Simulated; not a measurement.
Run report: SiH₂Cl₂O, geometry relaxation

System: SiH₂Cl₂O.
Method: RKS LDA/def2-SVPD.

The input holds or restrains some coordinates. It belongs to a series of runs on one base structure; here: pulled along the bonds that form and break, towards end B.

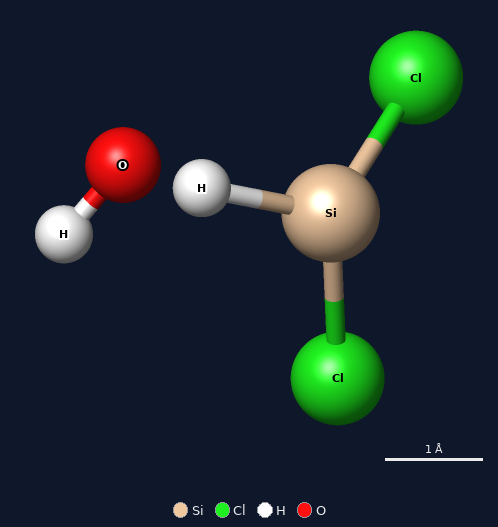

**Figure 1.** The structure as given in the input (ball-and-stick view, seen at a tilt). Bond lengths as drawn: Cl–Si 2.01 to 2.03 Å, H–O 0.96 Å and H–Si 1.56 Å.

## Input file
```yaml
crystal:
  periodic: [false, false, false]
  atoms:
    - { symbol: Si, position_ang: [0.0785, -0.9383, 0.0214] }
    - { symbol: Cl, position_ang: [1.7328, -1.1855, -1.0949] }
    - { symbol: Cl, position_ang: [-1.4503, -0.8402, -1.314] }
    - { symbol: H, position_ang: [0.0091, 0.063, 1.2198] }
    - { symbol: O, position_ang: [0.2085, 1.1818, 0.6267] }
    - { symbol: H, position_ang: [-0.5786, 1.7191, 0.5411] }
basis:
  gaussian: { orbitals: def2-SVPD }
hamiltonian:
  xc: lda
relax:
  f_tol: 0.15
  max_steps: 25
  restrain:
    - { distance: [0, 3], at: 1.42, k: 30.0 }
    - { distance: [0, 4], at: 1.77, k: 30.0 }
    - { distance: [3, 4], at: 2.27, k: 30.0 }
output:
  orbitals: {}
```

Machine: 2 threads of Intel Xeon (Granite Rapids), 16 GiB of memory available, shared host.

Launched with:
```bash
dft run input.yaml --threads 2 --pin off --max-ram 3072MiB --backend cpu --events-out ev --progress --plain --runs-dir out
```

## What the program printed
```
The last accepted step is kept in [file] (removed where the run ends without a failure and the disk answers)
Engine: dft, x86_64-unknown-linux-gnu
Functional definition: SPW92
  exchange = slater_x
  correlation = pw_c
1093 factors; their error is unknown
mean field evaluation 1: about -34856.5498 eV, gradient 6.4e1 eV
mean field evaluation 2: about -34725.9927 eV, gradient 2.0e2 eV
mean field evaluation 4: about -34863.7065 eV, gradient 2.0e1 eV
mean field evaluation 8: about -34864.8385 eV, gradient 2.2e-1 eV
mean field evaluation 16: about -34864.8037 eV, gradient 9.9e-4 eV
mean field -34864.80373905 eV, -1281.2579051972 hartree, gradient 5.9e-5 eV, S^2 0.000000; 0 other end points of the search recorded, 0 dependent functions left out
the calculation of the forces begins
reference -34864.80378463 eV, -1281.2579068722 hartree; 29, 29 occupied and 88, 88 virtual orbitals, 1093 factors
relax step   1: F+E_penalty+E_count = -34864.80373905 eV  Δ(F+E_penalty+E_count) = +0.000e0 eV  max|allowed force component| = 2.359e0 eV/Å  E_restraint = 17.83914160 eV  max|allowed force component, restraints' pulls added| = 2.662e1 eV/Å  Δτ_max = 0.0000 Å  (29 SCF iters, accepted)
  distance Si 0 - H 3 = 1.5632 Å
  distance Si 0 - O 4 = 2.2086 Å
  distance H 3 - O 4 = 1.2819 Å
these checks for a lower state are left out or cut short: starts, cluster_reference, orbital_swaps, neighbouring_geometries, increment
1093 factors; their error is unknown
mean field -34864.84286938 eV, -1281.2593432103 hartree, gradient 9.9e-6 eV, S^2 0.000000; 0 other end points of the search recorded, 0 dependent functions left out
the calculation of the forces begins
reference -34864.84291495 eV, -1281.2593448852 hartree; 29, 29 occupied and 88, 88 virtual orbitals, 1093 factors
relax step   2: F+E_penalty+E_count = -34864.84286938 eV  Δ(F+E_penalty+E_count) = -3.913e-2 eV  max|allowed force component| = 2.094e0 eV/Å  E_restraint = 8.97287008 eV  max|allowed force component, restraints' pulls added| = 1.824e1 eV/Å  Δτ_max = 0.1948 Å  (36 SCF iters, accepted)
  distance Si 0 - H 3 = 1.4837 Å
  distance Si 0 - O 4 = 2.0934 Å
  distance H 3 - O 4 = 1.5703 Å
these checks for a lower state are left out or cut short: starts, cluster_reference, orbital_swaps, neighbouring_geometries, increment
1093 factors; their error is unknown
mean field evaluation 32: about -34865.5433 eV, gradient 1.3e-4 eV
mean field -34865.54330840 eV, -1281.2850838696 hartree, gradient 1.3e-5 eV, S^2 0.000000; 0 other end points of the search recorded, 0 dependent functions left out
the calculation of the forces begins
reference -34865.54335404 eV, -1281.2850855470 hartree; 29, 29 occupied and 88, 88 virtual orbitals, 1093 factors
relax step   3: F+E_penalty+E_count = -34865.54330840 eV  Δ(F+E_penalty+E_count) = -7.004e-1 eV  max|allowed force component| = 4.134e0 eV/Å  E_restraint = 3.06621121 eV  max|allowed force component, restraints' pulls added| = 1.150e1 eV/Å  Δτ_max = 0.1961 Å  (35 SCF iters, accepted)
  distance Si 0 - H 3 = 1.4848 Å
  distance Si 0 - O 4 = 1.9683 Å
  distance H 3 - O 4 = 1.8689 Å
these checks for a lower state are left out or cut short: starts, cluster_reference, orbital_swaps, neighbouring_geometries, increment
1093 factors; their error is unknown
mean field -34866.78215038 eV, -1281.3306104727 hartree, gradient 1.5e-5 eV, S^2 0.000000; 0 other end points of the search recorded, 0 dependent functions left out
the calculation of the forces begins
reference -34866.78219639 eV, -1281.3306121636 hartree; 29, 29 occupied and 88, 88 virtual orbitals, 1093 factors
relax step   4: F+E_penalty+E_count = -34866.78215038 eV  Δ(F+E_penalty+E_count) = -1.239e0 eV  max|allowed force component| = 3.488e0 eV/Å  E_restraint = 0.37472142 eV  max|allowed force component, restraints' pulls added| = 4.579e0 eV/Å  Δτ_max = 0.1950 Å  (34 SCF iters, accepted)
  distance Si 0 - H 3 = 1.5262 Å
  distance Si 0 - O 4 = 1.7786 Å
  distance H 3 - O 4 = 2.1533 Å
these checks for a lower state are left out or cut short: starts, cluster_reference, orbital_swaps, neighbouring_geometries, increment
1093 factors; their error is unknown
mean field -34867.11768463 eV, -1281.3429411291 hartree, gradient 5.1e-6 eV, S^2 0.000000; 0 other end points of the search recorded, 0 dependent functions left out
the calculation of the forces begins
reference -34867.11773135 eV, -1281.3429428459 hartree; 29, 29 occupied and 88, 88 virtual orbitals, 1093 factors
relax step   5: F+E_penalty+E_count = -34867.11768463 eV  Δ(F+E_penalty+E_count) = -3.355e-1 eV  max|allowed force component| = 2.059e0 eV/Å  E_restraint = 0.08516666 eV  max|allowed force component, restraints' pulls added| = 2.366e0 eV/Å  Δτ_max = 0.1984 Å  (36 SCF iters, accepted)
  distance Si 0 - H 3 = 1.4772 Å
  distance Si 0 - O 4 = 1.7583 Å
  distance H 3 - O 4 = 2.2224 Å
these checks for a lower state are left out or cut short: starts, cluster_reference, orbital_swaps, neighbouring_geometries, increment
1093 factors; their error is unknown
mean field -34867.40414787 eV, -1281.3534684590 hartree, gradient 6.1e-6 eV, S^2 0.000000; 0 other end points of the search recorded, 0 dependent functions left out
the calculation of the forces begins
reference -34867.40419438 eV, -1281.3534701679 hartree; 29, 29 occupied and 88, 88 virtual orbitals, 1093 factors
relax step   6: F+E_penalty+E_count = -34867.40414787 eV  Δ(F+E_penalty+E_count) = -2.865e-1 eV  max|allowed force component| = 1.842e0 eV/Å  E_restraint = 0.06265876 eV  max|allowed force component, restraints' pulls added| = 1.358e0 eV/Å  Δτ_max = 0.2000 Å  (35 SCF iters, accepted)
  distance Si 0 - H 3 = 1.4270 Å
  distance Si 0 - O 4 = 1.7126 Å
  distance H 3 - O 4 = 2.2989 Å
these checks for a lower state are left out or cut short: starts, cluster_reference, orbital_swaps, neighbouring_geometries, increment
1093 factors; their error is unknown
mean field evaluation 64: about -34867.5164 eV, gradient 4.8e-4 eV
mean field -34867.51640214 eV, -1281.3575937270 hartree, gradient 8.2e-6 eV, S^2 0.000000; 0 other end points of the search recorded, 0 dependent functions left out
the calculation of the forces begins
reference -34867.51644872 eV, -1281.3575954388 hartree; 29, 29 occupied and 88, 88 virtual orbitals, 1093 factors
relax step   7: F+E_penalty+E_count = -34867.51640214 eV  Δ(F+E_penalty+E_count) = -1.123e-1 eV  max|allowed force component| = 1.848e0 eV/Å  E_restraint = 0.09174181 eV  max|allowed force component, restraints' pulls added| = 3.405e-1 eV/Å  Δτ_max = 0.0648 Å  (28 SCF iters, accepted)
  distance Si 0 - H 3 = 1.4333 Å
  distance Si 0 - O 4 = 1.7067 Å
  distance H 3 - O 4 = 2.3140 Å
these checks for a lower state are left out or cut short: starts, cluster_reference, orbital_swaps, neighbouring_geometries, increment
1093 factors; their error is unknown
mean field -34867.53710204 eV, -1281.3583544343 hartree, gradient 6.5e-6 eV, S^2 0.000000; 0 other end points of the search recorded, 0 dependent functions left out
the calculation of the forces begins
reference -34867.53714862 eV, -1281.3583561464 hartree; 29, 29 occupied and 88, 88 virtual orbitals, 1093 factors
relax step   8: F+E_penalty+E_count = -34867.53710204 eV  Δ(F+E_penalty+E_count) = -2.070e-2 eV  max|allowed force component| = 1.959e0 eV/Å  E_restraint = 0.10391475 eV  max|allowed force component, restraints' pulls added| = 2.176e-1 eV/Å  Δτ_max = 0.0934 Å  (29 SCF iters, accepted)
  distance Si 0 - H 3 = 1.4328 Å
  distance Si 0 - O 4 = 1.7019 Å
  distance H 3 - O 4 = 2.3161 Å
these checks for a lower state are left out or cut short: starts, cluster_reference, orbital_swaps, neighbouring_geometries, increment
1093 factors; their error is unknown
mean field -34867.53415027 eV, -1281.3582459590 hartree, gradient 5.9e-6 eV, S^2 0.000000; 0 other end points of the search recorded, 0 dependent functions left out
the calculation of the forces begins
reference -34867.53419685 eV, -1281.3582476709 hartree; 29, 29 occupied and 88, 88 virtual orbitals, 1093 factors
relax step   9: F+E_penalty+E_count = -34867.53415027 eV  Δ(F+E_penalty+E_count) = +2.952e-3 eV  max|allowed force component| = 2.026e0 eV/Å  E_restraint = 0.09858571 eV  max|allowed force component, restraints' pulls added| = 3.128e-2 eV/Å  Δτ_max = 0.0140 Å  (30 SCF iters, accepted)
  distance Si 0 - H 3 = 1.4324 Å
  distance Si 0 - O 4 = 1.7027 Å
  distance H 3 - O 4 = 2.3134 Å
1093 factors; their error is unknown
mean field evaluation 96: about -34867.5342 eV, gradient 3.5e-4 eV
```

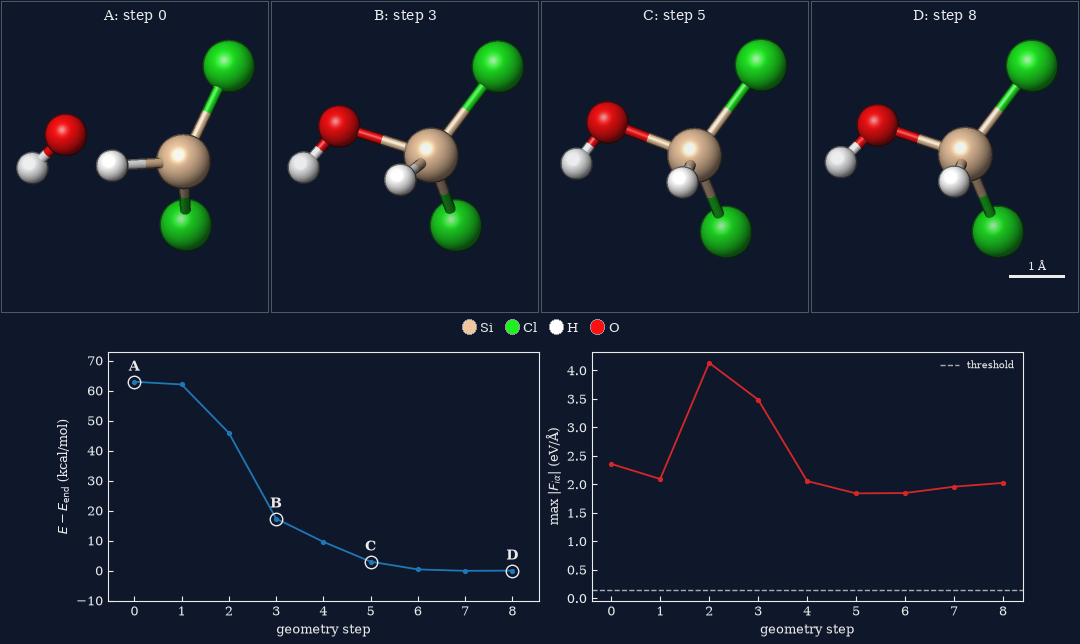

**Figure 2.** Frames of the restrained relaxation (ball-and-stick view, seen at a tilt) above the curves, on which the letters mark them (the first geometry is step 0 here and step 1 in the log).

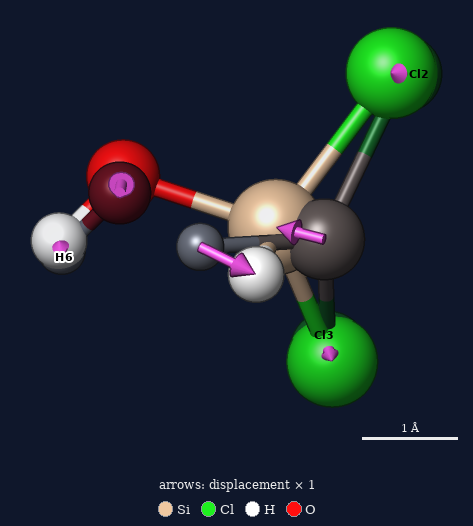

**Figure 3.** Start (faint) and end (solid) with the displacements as pink arrows, at true length (ball-and-stick view, seen at a tilt). The two geometries are laid on each other by the best rigid fit. The largest move after the best rigid fit is that of H4, 0.71 Å. Largest moves by element: H 0.71 Å, Si 0.57 Å, O 0.51 Å, Cl 0.23 Å. Among the contacts that change: Si1–O5 2.209 → 1.703 Å, Si1–H4 1.563 → 1.432 Å, Si1–Cl2 2.011 → 2.035 Å, O5–H6 0.957 → 0.974 Å. Among the angles that change: Cl2–Si1–H4 122.7° → 115.9°, Cl2–Si1–Cl3 105.1° → 108.9°. Over 8 geometry steps the energy falls by 63.0 kcal/mol. The largest force component goes from 2.4 to 2 eV/Å. (Atoms are counted from 1 in the order of the input.)

```
mean field -34867.53415027 eV, -1281.3582459590 hartree, gradient 6.8e-6 eV, S^2 0.000000; 1 other end points of the search recorded, 0 dependent functions left out
the calculation of the forces begins
reference -34867.53419685 eV, -1281.3582476709 hartree; 29, 29 occupied and 88, 88 virtual orbitals, 1093 factors
Total energy: -34867.53419685 eV, -1281.3582476709 hartree
Atom 0 at     0.064327    -0.377144    -0.041373 Å, force     0.275196     2.026245    -0.203969 eV/Å
Atom 1 at     1.764832    -1.127541    -0.868688 Å, force     0.001926     0.014086     0.004770 eV/Å
Atom 2 at    -1.538303    -0.944926    -1.184841 Å, force    -0.006018    -0.002048     0.007774 eV/Å
Atom 3 at    -0.100917    -0.606375     1.362828 Å, force    -0.254216    -1.138316     1.074322 eV/Å
Atom 4 at     0.258265     1.307338     0.113553 Å, force    -0.018076    -0.911959    -0.883745 eV/Å
Atom 5 at    -0.448205     1.748547     0.618621 Å, force     0.001189     0.011991     0.000849 eV/Å
Dipole moment:    -0.226305     0.049313     0.290658 e Å
```

## Trajectory as extended XYZ (Å, eV, eV/Å), 9 frames, from step=1 to step=9
```
6
Properties=species:S:1:pos:R:3:forces:R:3 step=1 energy=-34864.80374
Si    0.0785   -0.9383    0.0214   -0.2265   0.0356   0.1832
Cl    1.7328   -1.1855   -1.0949    0.9647  -0.1067  -0.6072
Cl   -1.4503   -0.8402   -1.3140   -0.7122   0.0136  -0.5658
H     0.0091    0.0630    1.2198   -0.1019   1.9992   0.7689
O     0.2085    1.1818    0.6267    1.3191  -2.3593   0.3080
H    -0.5786    1.7191    0.5411   -1.2431   0.4177  -0.0872
6
Properties=species:S:1:pos:R:3:forces:R:3 step=2 energy=-34864.84287
Si    0.0847   -0.8248    0.0467   -0.0152   2.0942  -0.9627
Cl    1.7409   -1.1838   -1.0984    0.2238  -0.0727   0.1771
Cl   -1.4570   -0.8381   -1.3178   -0.2331  -0.1598   0.1148
H    -0.0202   -0.0928    1.3330   -0.0191   0.1537   1.2451
O     0.2389    1.2130    0.5002    0.4383  -2.0200  -0.3979
H    -0.5872    1.7264    0.5363   -0.3945   0.0047  -0.1765
6
Properties=species:S:1:pos:R:3:forces:R:3 step=3 energy=-34865.54331
Si    0.0924   -0.6948    0.0490    0.0927   4.1343  -0.7277
Cl    1.7395   -1.1834   -1.0904   -0.1399  -0.0394   0.6340
Cl   -1.4575   -0.8404   -1.3129   -0.0656  -0.2692   0.4268
H    -0.0512   -0.2424    1.4559   -0.0199  -1.3538   0.8000
O     0.2610    1.2410    0.3628   -0.1432  -2.0841  -0.8571
H    -0.5842    1.7200    0.5356    0.2758  -0.3878  -0.2760
6
Properties=species:S:1:pos:R:3:forces:R:3 step=4 energy=-34866.78215
Si    0.0992   -0.5113    0.0445    0.1561   3.4881  -0.0614
Cl    1.7281   -1.1820   -1.0614   -0.3784   0.1382   0.8673
Cl   -1.4569   -0.8490   -1.2953    0.0560  -0.1791   0.6162
H    -0.0749   -0.4073    1.5572   -0.0089  -1.6676  -0.3242
O     0.2709    1.2497    0.2263   -0.6564  -1.2679  -0.7494
H    -0.5663    1.6997    0.5288    0.8316  -0.5116  -0.3485
6
Properties=species:S:1:pos:R:3:forces:R:3 step=5 energy=-34867.11768
Si    0.0938   -0.3807   -0.0505    0.1109   2.0588   0.2772
Cl    1.7634   -1.2535   -0.9825   -0.7580   0.7100   0.6325
Cl   -1.5131   -1.0055   -1.2492    0.5420   0.4058   0.5215
H    -0.0842   -0.5373    1.4076   -0.0771  -1.3412   0.1969
O     0.2634    1.3398    0.2697   -0.2808  -1.3025  -1.3091
H    -0.5233    1.8370    0.6049    0.4631  -0.5309  -0.3191
6
Properties=species:S:1:pos:R:3:forces:R:3 step=6 energy=-34867.40415
Si    0.0523   -0.3758    0.0006    1.0218   1.7494  -1.0866
Cl    1.7650   -1.0941   -0.9067   -0.4586   0.0635   0.3478
Cl   -1.5551   -0.9128   -1.1851    0.2300   0.1333   0.3035
H    -0.1068   -0.5869    1.4029   -0.3192  -1.2229   1.1837
O     0.3246    1.3063    0.1722    0.8836  -1.8422  -1.4545
H    -0.4799    1.6631    0.5162   -1.3576   1.1189   0.7061
6
Properties=species:S:1:pos:R:3:forces:R:3 step=7 energy=-34867.51640
Si    0.0795   -0.3688   -0.0295    0.4863   1.8482  -0.3240
Cl    1.7711   -1.1404   -0.8815   -0.1686   0.0906   0.1044
Cl   -1.5475   -0.8998   -1.1653    0.0589   0.0333   0.0448
H    -0.0881   -0.6148    1.3725   -0.2463  -1.1511   1.0370
O     0.2947    1.3143    0.1535   -0.3619  -0.9248  -0.7938
H    -0.5098    1.7094    0.5504    0.2316   0.1038  -0.0684
6
Properties=species:S:1:pos:R:3:forces:R:3 step=8 energy=-34867.53710
Si    0.0667   -0.3714   -0.0388    0.2947   1.9592  -0.2419
Cl    1.7592   -1.1402   -0.8708   -0.0088   0.0581   0.0308
Cl   -1.5307   -0.9398   -1.1887   -0.0316  -0.0012   0.0187
H    -0.0926   -0.6044    1.3659   -0.2562  -1.1258   1.0635
O     0.2522    1.3134    0.1141    0.2005  -1.0489  -1.0230
H    -0.4548    1.7422    0.6184   -0.1987   0.1587   0.1520
6
Properties=species:S:1:pos:R:3:forces:R:3 step=9 energy=-34867.53415
Si    0.0643   -0.3771   -0.0414    0.2752   2.0262  -0.2040
Cl    1.7648   -1.1275   -0.8687    0.0019   0.0141   0.0048
Cl   -1.5383   -0.9449   -1.1848   -0.0060  -0.0020   0.0078
H    -0.1009   -0.6064    1.3628   -0.2542  -1.1383   1.0743
O     0.2583    1.3073    0.1136   -0.0181  -0.9120  -0.8837
H    -0.4482    1.7485    0.6186    0.0012   0.0120   0.0008
```

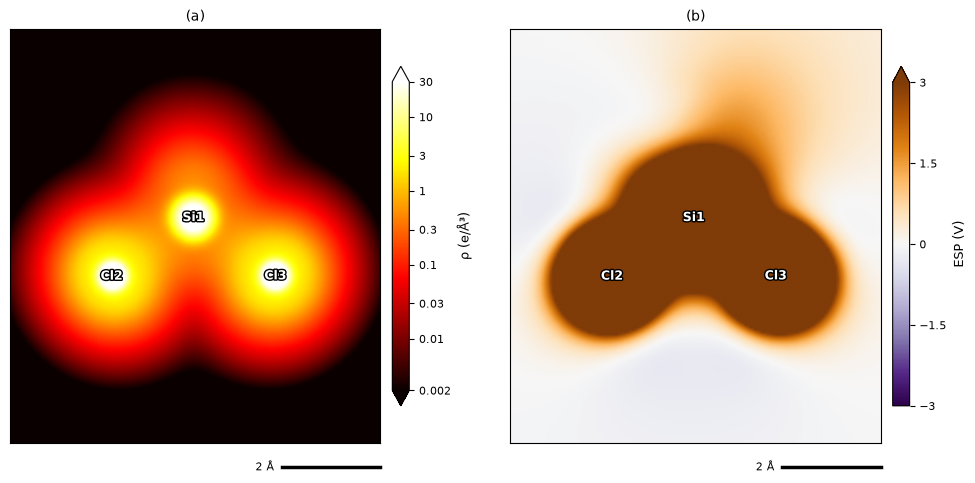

**Figure 4.** (a) total electron density; (b) molecular electrostatic potential on the plane of atoms Cl2, Si1 and Cl3. Atoms in the plane: Si and Cl. Si–Cl (2.03 Å): ρ at the midpoint is about 0.9 e/Å³. The potential has no marked negative region in this plane.

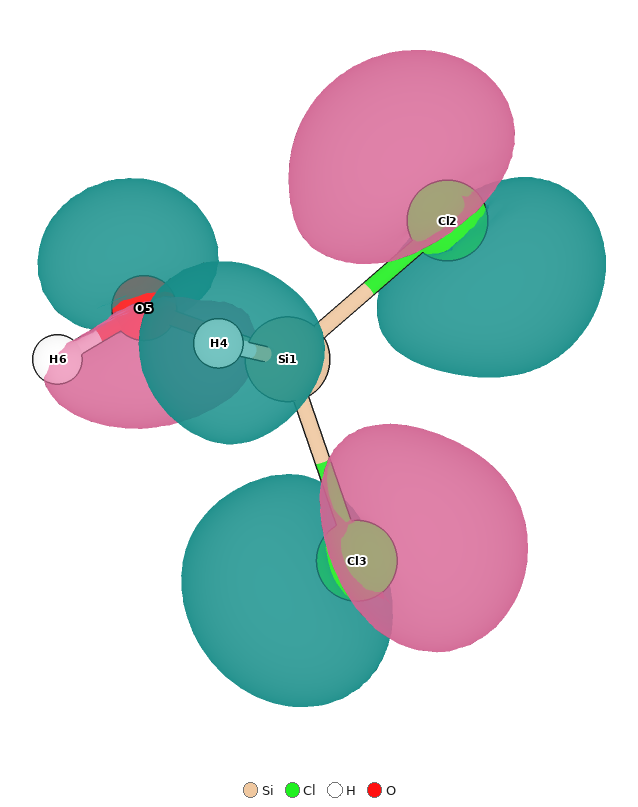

**Figure 5.** The HOMO−1 at ±0.08 Å⁻³ᐟ² (teal and pink are the two phases), seen face on. Its energy is −8.21 eV.

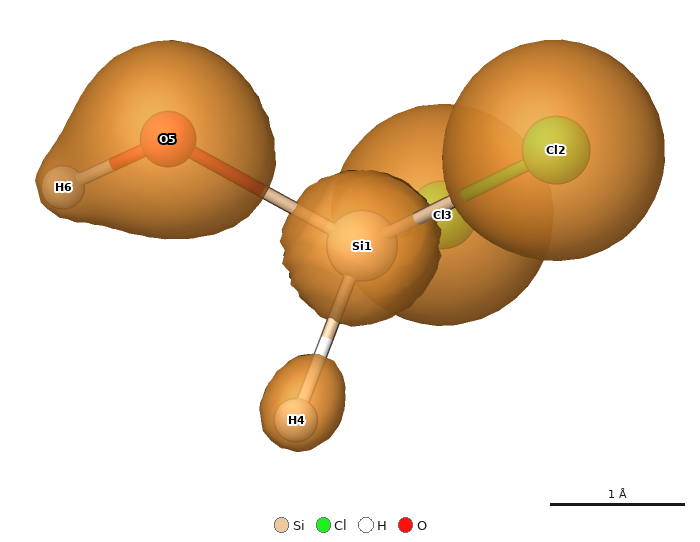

**Figure 6.** Isosurface of the total electron density at 1 e/Å³ (orange), seen from the side. At this value the surface falls into five separate pieces. It is pinched off along the Si–O (1.70 Å), Si–Cl (2.03 Å) and Si–H (1.43 Å) contacts. On the grid the lowest density along these lines, outside the cores, is 0.82 e/Å³ (Si–O, 1.70 Å), 0.66 e/Å³ (Si–Cl, 2.03 Å), 2.2 e/Å³ (O–H, 0.97 Å) and 0.85 e/Å³ (Si–H, 1.43 Å).

## Results in brief

- outcome: converged under the restraints of the input
- total energy: −34867.5342 eV
- mean-field energy: −34867.5342 eV
- largest force (length of the vector) at the end, held atoms and coordinates included: 2.055 eV/Å
- wall time: 11 s (CPU time 19 s)
- peak memory: 0.18 GiB
